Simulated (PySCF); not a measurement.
Input

```
{"job": {"kind": "nmr", "xc": "PBE0", "basis": "pcSseg-1"}, "charge": 0, "multiplicity": 1}
F      2.971609    -0.484651     0.693297
C      2.252724    -0.375880    -0.484835
Si     0.764962     0.758516    -0.192263
C     -0.622834    -0.013191     0.820778
C     -1.531862    -0.533358    -0.305218
C     -1.457057     0.463574    -1.464510
O     -0.114703     0.886455    -1.622033
H      1.923597    -1.381409    -0.803136
H      2.913006     0.015158    -1.279432
H      1.256938     2.079460     0.294715
H     -0.306227    -0.802115     1.518438
H     -1.130180     0.766694     1.413469
H     -2.573371    -0.682873     0.022483
H     -1.162759    -1.513217    -0.653518
H     -2.102604     1.339864    -1.260866
H     -1.803358     0.015328    -2.409741
```

Command:

```sh
OMP_NUM_THREADS=1 python probes_run.py task.json out
```

Geometry: PBE0-D3(BJ)/def2-SVP.

Theory: PBE0/pcSseg-1, SCF density, gas phase, non-relativistic in PySCF.

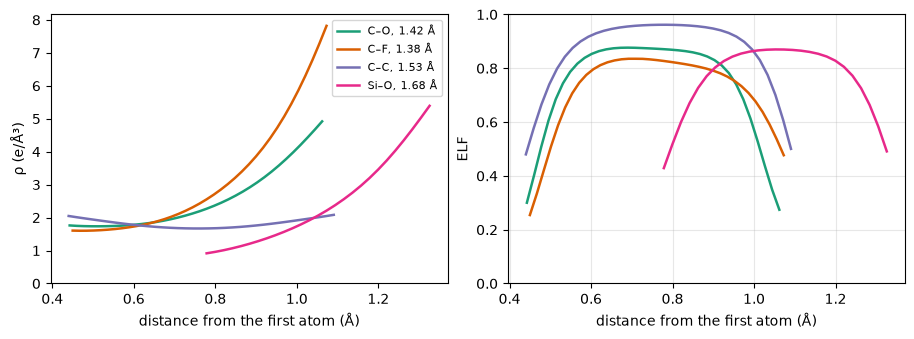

C4H9FOSi. Total electron density and electron localisation function along straight lines between neighbouring atoms. The curves leave out the atomic cores.

What can be read from the curves?

Answer. C–O (1.42 Å): ρ at the midpoint is about 2 e/Å³, with its minimum of 1.7 e/Å³ about 0.5 Å from C; the ELF peaks at about 0.90 between the atoms (a polar covalent bond).
C–F (1.38 Å): the density is about 2 e/Å³ at the midpoint, with its minimum of 1.6 e/Å³ about 0.5 Å from C; the ELF peaks at about 0.85 between the atoms, as expected for a shared but strongly polarised pair.
C–C (1.53 Å): ρ at the midpoint is about 1.7 e/Å³; the ELF peaks at about 0.95 between the atoms (a covalent bond).
Si–O (1.68 Å): ρ is about 1.1 e/Å³ halfway; the ELF peaks at about 0.85 between the atoms; a shared but strongly polarised pair.

Timing: a run of the PBE0/pcSseg-1 NMR shielding calculation behind this (16 atoms in its input) took 46 s of wall time on one thread of AMD EPYC 7R43, with a peak memory of 0.8 GiB. The host was shared with other jobs.
